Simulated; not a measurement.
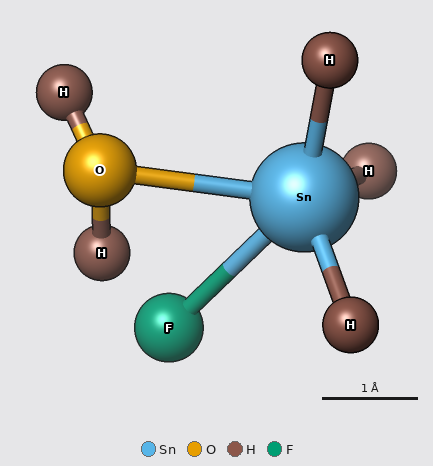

The input geometry (ball-and-stick view, seen at a tilt). Sticks mark near contacts. Bond lengths as drawn: F–Sn 2.26 Å, H–O 0.96 to 1.14 Å, H–Sn 1.70 to 1.73 Å and O–Sn 2.18 Å.

SnH₅OF: molecular dynamics (part 1 of 5)

The run: molecular dynamics of SnH₅OF. Method and program: RKS PBE0/def2-SVP.

It belongs to a series of runs on one base structure; here: dynamics from the highest image of the converged band.

## The input
```yaml
crystal:
  periodic: [false, false, false]
  atoms:
    - { symbol: Sn, position_ang: [0.063951, -0.145897, -0.11072] }
    - { symbol: O, position_ang: [0.131833, -0.080102, 2.068] }
    - { symbol: H, position_ang: [-0.708374, -0.12058, 2.539193] }
    - { symbol: H, position_ang: [1.597579, 0.246235, -0.73448] }
    - { symbol: H, position_ang: [-0.919574, 1.283391, -0.10752] }
    - { symbol: H, position_ang: [-0.872076, -1.379818, -0.83229] }
    - { symbol: F, position_ang: [1.043987, -1.834957, 1.027682] }
    - { symbol: H, position_ang: [0.627274, -1.092871, 1.874435] }
basis:
  gaussian: { orbitals: def2-SVP }
hamiltonian:
  xc: pbe0
md:
  timestep: 0.5
  n_steps: 200
  ensemble: nve
  temperature: 100.0
  initial_velocities: maxwell_boltzmann
  seed: 4787
```

Hardware: 1 thread of Arm Neoverse N1, 24 GiB of memory available, shared host.

Launch command:
```bash
dft run input.yaml --threads 1 --pin off --max-ram 2048MiB --backend cpu --events-out ev --progress --plain --runs-dir out
```

## What the program printed
```
Engine: dft, aarch64-unknown-linux-gnu
Functional definition: PBE0
  parameter a = 0.25
  parameter kappa = 0.804
  parameter beta = 0.06672455060314922
  exchange = (1 - a)*pbe_x(kappa = kappa, mu = beta*pi^2/3) + a*exact_x
  correlation = pbe_c(beta = beta)
920 factors; integrals over basis functions are off by at most 3.5e-4 eV
mean field evaluation 1: about -10663.5879 eV, gradient 5.0e1 eV
mean field evaluation 2: about -10657.8891 eV, gradient 7.5e1 eV
mean field evaluation 4: about -10667.6904 eV, gradient 4.1e0 eV
mean field evaluation 8: about -10667.7443 eV, gradient 6.9e-2 eV
mean field evaluation 16: about -10667.7444 eV, gradient 1.6e-5 eV
mean field -10667.74435840 eV, -392.0323743143 hartree, gradient 1.6e-5 eV, S^2 0.000000; 0 other end points of the search recorded, 0 dependent functions left out
the calculation of the forces begins
reference -10667.74438697 eV, -392.0323753644 hartree; 22, 22 occupied and 57, 57 virtual orbitals, 920 factors
md step     0: t =     0.00 fs  T =   100.0 K  F+E_penalty+E_count = -10667.74435840 eV  E_kin = 0.077556 eV  conserved = -10667.66680240 eV  (25 SCF iters)
these checks for a lower state are left out or cut short: starts, cluster_reference, orbital_swaps, neighbouring_geometries, increment
920 factors; integrals over basis functions are off by at most 3.5e-4 eV
mean field -10667.74307152 eV, -392.0323270224 hartree, gradient 2.6e-5 eV, S^2 0.000000; 0 other end points of the search recorded, 0 dependent functions left out
the calculation of the forces begins
reference -10667.74310009 eV, -392.0323280724 hartree; 22, 22 occupied and 57, 57 virtual orbitals, 920 factors
md step     1: t =     0.50 fs  T =    98.4 K  F+E_penalty+E_count = -10667.74307152 eV  E_kin = 0.076283 eV  conserved = -10667.66678849 eV  (30 SCF iters)
[... from here on the SCF iterations and repeated set-up lines of each step are left out, up to the last step ...]
md step     2: t =     1.00 fs  T =    93.7 K  F+E_penalty+E_count = -10667.73940035 eV  E_kin = 0.072643 eV  conserved = -10667.66675779 eV  (30 SCF iters)
md step     3: t =     1.50 fs  T =    86.5 K  F+E_penalty+E_count = -10667.73381673 eV  E_kin = 0.067101 eV  conserved = -10667.66671576 eV  (30 SCF iters)
md step     4: t =     2.00 fs  T =    77.8 K  F+E_penalty+E_count = -10667.72697692 eV  E_kin = 0.060308 eV  conserved = -10667.66666851 eV  (30 SCF iters)
md step     5: t =     2.50 fs  T =    68.3 K  F+E_penalty+E_count = -10667.71962540 eV  E_kin = 0.053004 eV  conserved = -10667.66662174 eV  (30 SCF iters)
md step     6: t =     3.00 fs  T =    59.2 K  F+E_penalty+E_count = -10667.71250503 eV  E_kin = 0.045925 eV  conserved = -10667.66657988 eV  (23 SCF iters)
md step     7: t =     3.50 fs  T =    51.2 K  F+E_penalty+E_count = -10667.70628372 eV  E_kin = 0.039737 eV  conserved = -10667.66654643 eV  (23 SCF iters)
md step     8: t =     4.00 fs  T =    45.1 K  F+E_penalty+E_count = -10667.70149744 eV  E_kin = 0.034973 eV  conserved = -10667.66652403 eV  (23 SCF iters)
md step     9: t =     4.50 fs  T =    41.2 K  F+E_penalty+E_count = -10667.69850645 eV  E_kin = 0.031992 eV  conserved = -10667.66651477 eV  (23 SCF iters)
md step    10: t =     5.00 fs  T =    39.9 K  F+E_penalty+E_count = -10667.69746150 eV  E_kin = 0.030942 eV  conserved = -10667.66651992 eV  (23 SCF iters)
md step    11: t =     5.50 fs  T =    40.9 K  F+E_penalty+E_count = -10667.69828309 eV  E_kin = 0.031744 eV  conserved = -10667.66653958 eV  (23 SCF iters)
md step    12: t =     6.00 fs  T =    44.0 K  F+E_penalty+E_count = -10667.70066008 eV  E_kin = 0.034088 eV  conserved = -10667.66657215 eV  (23 SCF iters)
md step    13: t =     6.50 fs  T =    48.3 K  F+E_penalty+E_count = -10667.70407590 eV  E_kin = 0.037462 eV  conserved = -10667.66661407 eV  (23 SCF iters)
md step    14: t =     7.00 fs  T =    53.1 K  F+E_penalty+E_count = -10667.70786592 eV  E_kin = 0.041206 eV  conserved = -10667.66665996 eV  (29 SCF iters)
md step    15: t =     7.50 fs  T =    57.5 K  F+E_penalty+E_count = -10667.71130347 eV  E_kin = 0.044600 eV  conserved = -10667.66670338 eV  (30 SCF iters)
md step    16: t =     8.00 fs  T =    60.6 K  F+E_penalty+E_count = -10667.71370270 eV  E_kin = 0.046965 eV  conserved = -10667.66673786 eV  (30 SCF iters)
md step    17: t =     8.50 fs  T =    61.6 K  F+E_penalty+E_count = -10667.71452131 eV  E_kin = 0.047763 eV  conserved = -10667.66675815 eV  (30 SCF iters)
md step    18: t =     9.00 fs  T =    60.2 K  F+E_penalty+E_count = -10667.71344323 eV  E_kin = 0.046682 eV  conserved = -10667.66676126 eV  (25 SCF iters)
md step    19: t =     9.50 fs  T =    56.3 K  F+E_penalty+E_count = -10667.71042576 eV  E_kin = 0.043679 eV  conserved = -10667.66674691 eV  (30 SCF iters)
md step    20: t =    10.00 fs  T =    50.3 K  F+E_penalty+E_count = -10667.70570334 eV  E_kin = 0.038986 eV  conserved = -10667.66671737 eV  (30 SCF iters)
md step    21: t =    10.50 fs  T =    42.6 K  F+E_penalty+E_count = -10667.69975079 eV  E_kin = 0.033074 eV  conserved = -10667.66667685 eV  (30 SCF iters)
md step    22: t =    11.00 fs  T =    34.3 K  F+E_penalty+E_count = -10667.69321629 eV  E_kin = 0.026586 eV  conserved = -10667.66663071 eV  (30 SCF iters)
md step    23: t =    11.50 fs  T =    26.1 K  F+E_penalty+E_count = -10667.68683687 eV  E_kin = 0.020252 eV  conserved = -10667.66658445 eV  (23 SCF iters)
md step    24: t =    12.00 fs  T =    19.1 K  F+E_penalty+E_count = -10667.68134865 eV  E_kin = 0.014805 eV  conserved = -10667.66654374 eV  (22 SCF iters)
md step    25: t =    12.50 fs  T =    14.0 K  F+E_penalty+E_count = -10667.67739838 eV  E_kin = 0.010885 eV  conserved = -10667.66651356 eV  (23 SCF iters)
md step    26: t =    13.00 fs  T =    11.6 K  F+E_penalty+E_count = -10667.67546440 eV  E_kin = 0.008966 eV  conserved = -10667.66649799 eV  (22 SCF iters)
md step    27: t =    13.50 fs  T =    12.0 K  F+E_penalty+E_count = -10667.67579361 eV  E_kin = 0.009294 eV  conserved = -10667.66649938 eV  (19 SCF iters)
md step    28: t =    14.00 fs  T =    15.3 K  F+E_penalty+E_count = -10667.67836495 eV  E_kin = 0.011847 eV  conserved = -10667.66651770 eV  (23 SCF iters)
md step    29: t =    14.50 fs  T =    21.1 K  F+E_penalty+E_count = -10667.68288804 eV  E_kin = 0.016337 eV  conserved = -10667.66655056 eV  (22 SCF iters)
md step    30: t =    15.00 fs  T =    28.7 K  F+E_penalty+E_count = -10667.68884061 eV  E_kin = 0.022247 eV  conserved = -10667.66659321 eV  (22 SCF iters)
md step    31: t =    15.50 fs  T =    37.3 K  F+E_penalty+E_count = -10667.69554255 eV  E_kin = 0.028903 eV  conserved = -10667.66663956 eV  (30 SCF iters)
md step    32: t =    16.00 fs  T =    45.9 K  F+E_penalty+E_count = -10667.70225385 eV  E_kin = 0.035571 eV  conserved = -10667.66668287 eV  (30 SCF iters)
md step    33: t =    16.50 fs  T =    53.6 K  F+E_penalty+E_count = -10667.70828062 eV  E_kin = 0.041563 eV  conserved = -10667.66671736 eV  (30 SCF iters)
md step    34: t =    17.00 fs  T =    59.7 K  F+E_penalty+E_count = -10667.71306825 eV  E_kin = 0.046329 eV  conserved = -10667.66673882 eV  (30 SCF iters)
md step    35: t =    17.50 fs  T =    63.9 K  F+E_penalty+E_count = -10667.71626628 eV  E_kin = 0.049520 eV  conserved = -10667.66674581 eV  (30 SCF iters)
md step    36: t =    18.00 fs  T =    65.8 K  F+E_penalty+E_count = -10667.71775413 eV  E_kin = 0.051015 eV  conserved = -10667.66673915 eV  (30 SCF iters)
md step    37: t =    18.50 fs  T =    65.6 K  F+E_penalty+E_count = -10667.71762910 eV  E_kin = 0.050908 eV  conserved = -10667.66672148 eV  (26 SCF iters)
md step    38: t =    19.00 fs  T =    63.8 K  F+E_penalty+E_count = -10667.71616625 eV  E_kin = 0.049470 eV  conserved = -10667.66669619 eV  (30 SCF iters)
md step    39: t =    19.50 fs  T =    60.7 K  F+E_penalty+E_count = -10667.71376491 eV  E_kin = 0.047098 eV  conserved = -10667.66666665 eV  (30 SCF iters)
md step    40: t =    20.00 fs  T =    57.1 K  F+E_penalty+E_count = -10667.71089495 eV  E_kin = 0.044259 eV  conserved = -10667.66663582 eV  (30 SCF iters)
md step    41: t =    20.50 fs  T =    53.4 K  F+E_penalty+E_count = -10667.70804904 eV  E_kin = 0.041443 eV  conserved = -10667.66660629 eV  (23 SCF iters)
md step    42: t =    21.00 fs  T =    50.4 K  F+E_penalty+E_count = -10667.70570027 eV  E_kin = 0.039120 eV  conserved = -10667.66658062 eV  (23 SCF iters)
md step    43: t =    21.50 fs  T =    48.6 K  F+E_penalty+E_count = -10667.70425996 eV  E_kin = 0.037698 eV  conserved = -10667.66656158 eV  (23 SCF iters)
md step    44: t =    22.00 fs  T =    48.3 K  F+E_penalty+E_count = -10667.70403328 eV  E_kin = 0.037481 eV  conserved = -10667.66655189 eV  (23 SCF iters)
md step    45: t =    22.50 fs  T =    49.8 K  F+E_penalty+E_count = -10667.70517558 eV  E_kin = 0.038622 eV  conserved = -10667.66655372 eV  (23 SCF iters)
md step    46: t =    23.00 fs  T =    53.0 K  F+E_penalty+E_count = -10667.70765838 eV  E_kin = 0.041090 eV  conserved = -10667.66656790 eV  (23 SCF iters)
md step    47: t =    23.50 fs  T =    57.6 K  F+E_penalty+E_count = -10667.71125668 eV  E_kin = 0.044663 eV  conserved = -10667.66659340 eV  (23 SCF iters)
md step    48: t =    24.00 fs  T =    63.1 K  F+E_penalty+E_count = -10667.71556613 eV  E_kin = 0.048939 eV  conserved = -10667.66662706 eV  (30 SCF iters)
md step    49: t =    24.50 fs  T =    68.8 K  F+E_penalty+E_count = -10667.72005300 eV  E_kin = 0.053389 eV  conserved = -10667.66666412 eV  (30 SCF iters)
md step    50: t =    25.00 fs  T =    74.1 K  F+E_penalty+E_count = -10667.72413004 eV  E_kin = 0.057431 eV  conserved = -10667.66669897 eV  (30 SCF iters)
md step    51: t =    25.50 fs  T =    78.0 K  F+E_penalty+E_count = -10667.72724516 eV  E_kin = 0.060519 eV  conserved = -10667.66672645 eV  (30 SCF iters)
md step    52: t =    26.00 fs  T =    80.2 K  F+E_penalty+E_count = -10667.72896396 eV  E_kin = 0.062221 eV  conserved = -10667.66674269 eV  (30 SCF iters)
md step    53: t =    26.50 fs  T =    80.3 K  F+E_penalty+E_count = -10667.72903068 eV  E_kin = 0.062285 eV  conserved = -10667.66674590 eV  (30 SCF iters)
md step    54: t =    27.00 fs  T =    78.2 K  F+E_penalty+E_count = -10667.72739652 eV  E_kin = 0.060660 eV  conserved = -10667.66673642 eV  (30 SCF iters)
md step    55: t =    27.50 fs  T =    74.1 K  F+E_penalty+E_count = -10667.72421471 eV  E_kin = 0.057498 eV  conserved = -10667.66671624 eV  (30 SCF iters)
md step    56: t =    28.00 fs  T =    68.5 K  F+E_penalty+E_count = -10667.71980915 eV  E_kin = 0.053121 eV  conserved = -10667.66668836 eV  (26 SCF iters)
md step    57: t =    28.50 fs  T =    61.9 K  F+E_penalty+E_count = -10667.71462708 eV  E_kin = 0.047971 eV  conserved = -10667.66665631 eV  (30 SCF iters)
md step    58: t =    29.00 fs  T =    54.9 K  F+E_penalty+E_count = -10667.70918385 eV  E_kin = 0.042560 eV  conserved = -10667.66662348 eV  (30 SCF iters)
md step    59: t =    29.50 fs  T =    48.2 K  F+E_penalty+E_count = -10667.70400633 eV  E_kin = 0.037413 eV  conserved = -10667.66659360 eV  (24 SCF iters)
md step    60: t =    30.00 fs  T =    42.6 K  F+E_penalty+E_count = -10667.69957500 eV  E_kin = 0.033005 eV  conserved = -10667.66656993 eV  (23 SCF iters)
md step    61: t =    30.50 fs  T =    38.3 K  F+E_penalty+E_count = -10667.69627002 eV  E_kin = 0.029715 eV  conserved = -10667.66655537 eV  (23 SCF iters)
md step    62: t =    31.00 fs  T =    35.8 K  F+E_penalty+E_count = -10667.69432527 eV  E_kin = 0.027774 eV  conserved = -10667.66655144 eV  (23 SCF iters)
md step    63: t =    31.50 fs  T =    35.1 K  F+E_penalty+E_count = -10667.69380080 eV  E_kin = 0.027242 eV  conserved = -10667.66655888 eV  (23 SCF iters)
md step    64: t =    32.00 fs  T =    36.1 K  F+E_penalty+E_count = -10667.69457710 eV  E_kin = 0.028001 eV  conserved = -10667.66657594 eV  (30 SCF iters)
md step    65: t =    32.50 fs  T =    38.4 K  F+E_penalty+E_count = -10667.69637984 eV  E_kin = 0.029780 eV  conserved = -10667.66659951 eV  (30 SCF iters)
md step    66: t =    33.00 fs  T =    41.5 K  F+E_penalty+E_count = -10667.69882851 eV  E_kin = 0.032203 eV  conserved = -10667.66662554 eV  (30 SCF iters)
md step    67: t =    33.50 fs  T =    44.9 K  F+E_penalty+E_count = -10667.70150092 eV  E_kin = 0.034851 eV  conserved = -10667.66664995 eV  (30 SCF iters)
md step    68: t =    34.00 fs  T =    48.1 K  F+E_penalty+E_count = -10667.70399931 eV  E_kin = 0.037330 eV  conserved = -10667.66666940 eV  (30 SCF iters)
md step    69: t =    34.50 fs  T =    50.7 K  F+E_penalty+E_count = -10667.70600409 eV  E_kin = 0.039322 eV  conserved = -10667.66668221 eV  (30 SCF iters)
md step    70: t =    35.00 fs  T =    52.4 K  F+E_penalty+E_count = -10667.70730395 eV  E_kin = 0.040616 eV  conserved = -10667.66668763 eV  (30 SCF iters)
md step    71: t =    35.50 fs  T =    53.0 K  F+E_penalty+E_count = -10667.70780335 eV  E_kin = 0.041117 eV  conserved = -10667.66668665 eV  (30 SCF iters)
md step    72: t =    36.00 fs  T =    52.6 K  F+E_penalty+E_count = -10667.70751057 eV  E_kin = 0.040830 eV  conserved = -10667.66668037 eV  (30 SCF iters)
md step    73: t =    36.50 fs  T =    51.4 K  F+E_penalty+E_count = -10667.70652062 eV  E_kin = 0.039851 eV  conserved = -10667.66666964 eV  (30 SCF iters)
md step    74: t =    37.00 fs  T =    49.4 K  F+E_penalty+E_count = -10667.70500069 eV  E_kin = 0.038346 eV  conserved = -10667.66665458 eV  (30 SCF iters)
md step    75: t =    37.50 fs  T =    47.1 K  F+E_penalty+E_count = -10667.70318268 eV  E_kin = 0.036546 eV  conserved = -10667.66663657 eV  (26 SCF iters)
md step    76: t =    38.00 fs  T =    44.8 K  F+E_penalty+E_count = -10667.70135059 eV  E_kin = 0.034734 eV  conserved = -10667.66661646 eV  (24 SCF iters)
md step    77: t =    38.50 fs  T =    42.8 K  F+E_penalty+E_count = -10667.69982162 eV  E_kin = 0.033225 eV  conserved = -10667.66659650 eV  (24 SCF iters)
md step    78: t =    39.00 fs  T =    41.7 K  F+E_penalty+E_count = -10667.69890967 eV  E_kin = 0.032330 eV  conserved = -10667.66657982 eV  (24 SCF iters)
md step    79: t =    39.50 fs  T =    41.7 K  F+E_penalty+E_count = -10667.69887639 eV  E_kin = 0.032307 eV  conserved = -10667.66656968 eV  (24 SCF iters)
md step    80: t =    40.00 fs  T =    43.0 K  F+E_penalty+E_count = -10667.69988044 eV  E_kin = 0.033312 eV  conserved = -10667.66656843 eV  (24 SCF iters)
md step    81: t =    40.50 fs  T =    45.6 K  F+E_penalty+E_count = -10667.70194025 eV  E_kin = 0.035363 eV  conserved = -10667.66657693 eV  (30 SCF iters)
md step    82: t =    41.00 fs  T =    49.4 K  F+E_penalty+E_count = -10667.70492226 eV  E_kin = 0.038328 eV  conserved = -10667.66659386 eV  (30 SCF iters)
md step    83: t =    41.50 fs  T =    54.1 K  F+E_penalty+E_count = -10667.70856122 eV  E_kin = 0.041945 eV  conserved = -10667.66661617 eV  (30 SCF iters)
md step    84: t =    42.00 fs  T =    59.1 K  F+E_penalty+E_count = -10667.71250814 eV  E_kin = 0.045868 eV  conserved = -10667.66663997 eV  (30 SCF iters)
md step    85: t =    42.50 fs  T =    64.1 K  F+E_penalty+E_count = -10667.71639287 eV  E_kin = 0.049732 eV  conserved = -10667.66666100 eV  (30 SCF iters)
md step    86: t =    43.00 fs  T =    68.6 K  F+E_penalty+E_count = -10667.71988697 eV  E_kin = 0.053211 eV  conserved = -10667.66667641 eV  (30 SCF iters)
md step    87: t =    43.50 fs  T =    72.3 K  F+E_penalty+E_count = -10667.72274918 eV  E_kin = 0.056064 eV  conserved = -10667.66668493 eV  (30 SCF iters)
md step    88: t =    44.00 fs  T =    75.0 K  F+E_penalty+E_count = -10667.72484694 eV  E_kin = 0.058160 eV  conserved = -10667.66668658 eV  (30 SCF iters)
md step    89: t =    44.50 fs  T =    76.7 K  F+E_penalty+E_count = -10667.72615542 eV  E_kin = 0.059473 eV  conserved = -10667.66668256 eV  (30 SCF iters)
md step    90: t =    45.00 fs  T =    77.4 K  F+E_penalty+E_count = -10667.72674038 eV  E_kin = 0.060066 eV  conserved = -10667.66667440 eV  (30 SCF iters)
md step    91: t =    45.50 fs  T =    77.5 K  F+E_penalty+E_count = -10667.72673509 eV  E_kin = 0.060072 eV  conserved = -10667.66666345 eV  (30 SCF iters)
md step    92: t =    46.00 fs  T =    76.9 K  F+E_penalty+E_count = -10667.72631697 eV  E_kin = 0.059666 eV  conserved = -10667.66665125 eV  (30 SCF iters)
md step    93: t =    46.50 fs  T =    76.1 K  F+E_penalty+E_count = -10667.72568386 eV  E_kin = 0.059044 eV  conserved = -10667.66663938 eV  (30 SCF iters)
md step    94: t =    47.00 fs  T =    75.3 K  F+E_penalty+E_count = -10667.72502911 eV  E_kin = 0.058400 eV  conserved = -10667.66662946 eV  (26 SCF iters)
md step    95: t =    47.50 fs  T =    74.6 K  F+E_penalty+E_count = -10667.72451543 eV  E_kin = 0.057893 eV  conserved = -10667.66662293 eV  (30 SCF iters)
md step    96: t =    48.00 fs  T =    74.3 K  F+E_penalty+E_count = -10667.72425093 eV  E_kin = 0.057630 eV  conserved = -10667.66662059 eV  (30 SCF iters)
md step    97: t =    48.50 fs  T =    74.3 K  F+E_penalty+E_count = -10667.72427458 eV  E_kin = 0.057652 eV  conserved = -10667.66662277 eV  (30 SCF iters)
md step    98: t =    49.00 fs  T =    74.7 K  F+E_penalty+E_count = -10667.72455465 eV  E_kin = 0.057927 eV  conserved = -10667.66662793 eV  (29 SCF iters)
md step    99: t =    49.50 fs  T =    75.3 K  F+E_penalty+E_count = -10667.72500685 eV  E_kin = 0.058373 eV  conserved = -10667.66663431 eV  (30 SCF iters)
md step   100: t =    50.00 fs  T =    75.9 K  F+E_penalty+E_count = -10667.72552407 eV  E_kin = 0.058884 eV  conserved = -10667.66663968 eV  (30 SCF iters)
md step   101: t =    50.50 fs  T =    76.6 K  F+E_penalty+E_count = -10667.72601236 eV  E_kin = 0.059370 eV  conserved = -10667.66664223 eV  (30 SCF iters)
md step   102: t =    51.00 fs  T =    77.1 K  F+E_penalty+E_count = -10667.72642064 eV  E_kin = 0.059779 eV  conserved = -10667.66664118 eV  (31 SCF iters)
md step   103: t =    51.50 fs  T =    77.5 K  F+E_penalty+E_count = -10667.72675427 eV  E_kin = 0.060117 eV  conserved = -10667.66663709 eV  (31 SCF iters)
md step   104: t =    52.00 fs  T =    77.9 K  F+E_penalty+E_count = -10667.72706780 eV  E_kin = 0.060436 eV  conserved = -10667.66663156 eV  (31 SCF iters)
md step   105: t =    52.50 fs  T =    78.4 K  F+E_penalty+E_count = -10667.72744115 eV  E_kin = 0.060815 eV  conserved = -10667.66662648 eV  (31 SCF iters)
md step   106: t =    53.00 fs  T =    79.1 K  F+E_penalty+E_count = -10667.72795095 eV  E_kin = 0.061328 eV  conserved = -10667.66662311 eV  (31 SCF iters)
md step   107: t =    53.50 fs  T =    80.0 K  F+E_penalty+E_count = -10667.72865096 eV  E_kin = 0.062030 eV  conserved = -10667.66662141 eV  (31 SCF iters)
md step   108: t =    54.00 fs  T =    81.2 K  F+E_penalty+E_count = -10667.72957091 eV  E_kin = 0.062951 eV  conserved = -10667.66662034 eV  (31 SCF iters)
md step   109: t =    54.50 fs  T =    82.7 K  F+E_penalty+E_count = -10667.73073176 eV  E_kin = 0.064114 eV  conserved = -10667.66661824 eV  (23 SCF iters)
md step   110: t =    55.00 fs  T =    84.5 K  F+E_penalty+E_count = -10667.73216826 eV  E_kin = 0.065554 eV  conserved = -10667.66661471 eV  (23 SCF iters)
md step   111: t =    55.50 fs  T =    86.8 K  F+E_penalty+E_count = -10667.73394086 eV  E_kin = 0.067332 eV  conserved = -10667.66660929 eV  (24 SCF iters)
md step   112: t =    56.00 fs  T =    89.7 K  F+E_penalty+E_count = -10667.73613395 eV  E_kin = 0.069530 eV  conserved = -10667.66660369 eV  (26 SCF iters)
md step   113: t =    56.50 fs  T =    93.1 K  F+E_penalty+E_count = -10667.73883213 eV  E_kin = 0.072232 eV  conserved = -10667.66660004 eV  (31 SCF iters)
```

The PBE0/def2-SVP dynamics run behind this (8 atoms in its input) took 18 min of wall time on one thread of Arm Neoverse N1. The machine was shared, so the time is rough. The program was a development build.
